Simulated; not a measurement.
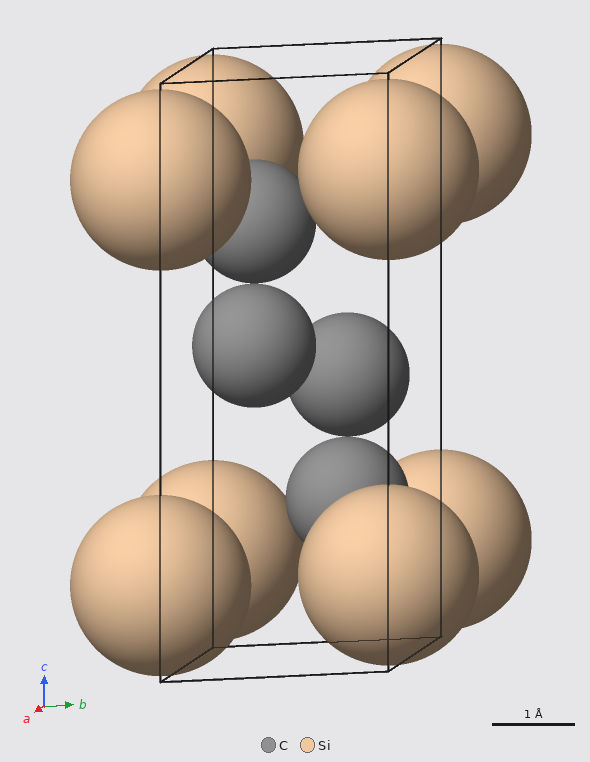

Structure drawing (space-filling), viewed slightly off an axis. Thin lines show the conventional unit cell, with boundary atoms drawn in all their periodic places.

SiC2, space group P-3m1 (No. 164), a = 2.92 Å, b = 2.92 Å, c = 7.41 Å, α = 90.00°, β = 90.00°, γ = 120.00°.

Calculation details: difference of finished runs, DFT, PBE, plane waves, PAW; a cutoff energy of 420 eV.

What does the calculation say: metal or gapped?

Answer. A semiconductor at this level, with a gap of 0.31 eV.

Origin of the cell: a structure type filled with these elements by a generator (whether the compound takes this form wasn't checked). Earlier steps of the study, as a rule a relaxation of our own, may have changed the cell and positions, so they can lie some per cent off the listed ones. A calculation with the program used it as input.
